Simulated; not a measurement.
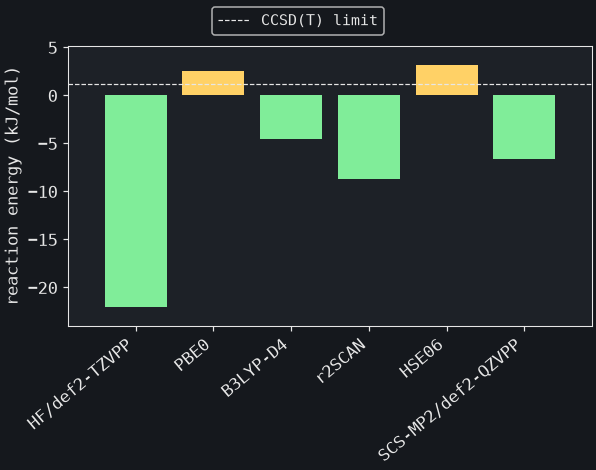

Electronic reaction energy of CH₆GaInO ([CH3][In]([OH])[GaH2]) + HF (F) → CH₄FInO ([CH3][In]([OH])[F]) + GaH₃ ([GaH3]) (SMILES in brackets) at several levels (functionals in def2-TZVPP unless a basis is named), isolated molecules at PBE0-D4 triple-zeta geometries, minima by their frequencies, no zero-point or thermal terms. The line is frozen-core CCSD(T) at the basis limit (MP2 extrapolated from triple and quadruple zeta, plus CCSD(T) less MP2 in a smaller set). No dispersion term is added to PBE0, r2SCAN and HSE06. The distance of SCS-MP2/def2-QZVPP to the limit includes basis error. Core potentials past Kr.

What range do the values span, the line included?

From −22.0 kJ/mol (HF/def2-TZVPP) to 3.1 kJ/mol (HSE06).

Give the values.

| level | kJ/mol | less CCSD(T) limit |
| --- | --- | --- |
| HF/def2-TZVPP | −22.0 | −23.2 |
| PBE0 | 2.5 | 1.3 |
| B3LYP-D4 | −4.5 | −5.7 |
| r2SCAN | −8.7 | −9.8 |
| HSE06 | 3.1 | 2.0 |
| SCS-MP2/def2-QZVPP | −6.6 | −7.7 |
| CCSD(T) limit | 1.2 | 0.0 |

Note: no scalar relativity up to krypton; outer-core shells are correlated without core-valence functions, which makes the correlated values less sure; spin-orbit coupling is left out, and with In it can shift these values.
